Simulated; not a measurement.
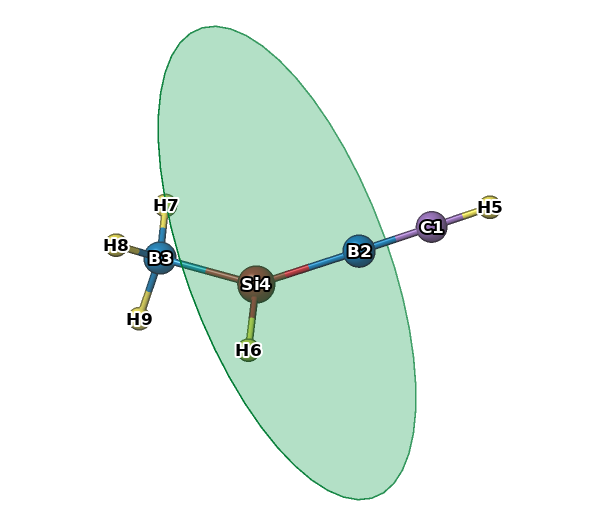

A disc through the centre of mass is drawn in. Depth is shown by fading: the farther an atom, the more it takes the colour of the background. The species has charge −1 and is a spin singlet. The geometry was computed by an optimisation with PBE-D4/def2-SVPD. No frequency run is at hand to confirm it as a minimum.

**Is the plane of the disc a mirror plane of the structure?**

No. The point group is Cs, with 1 mirror plane, and this plane isn't one of its mirror planes.

Cost: the run behind this (9 atoms in its input) took 17 s on 2 threads of Intel Xeon Platinum 8488C. The host was shared with other jobs. The program was a development build.
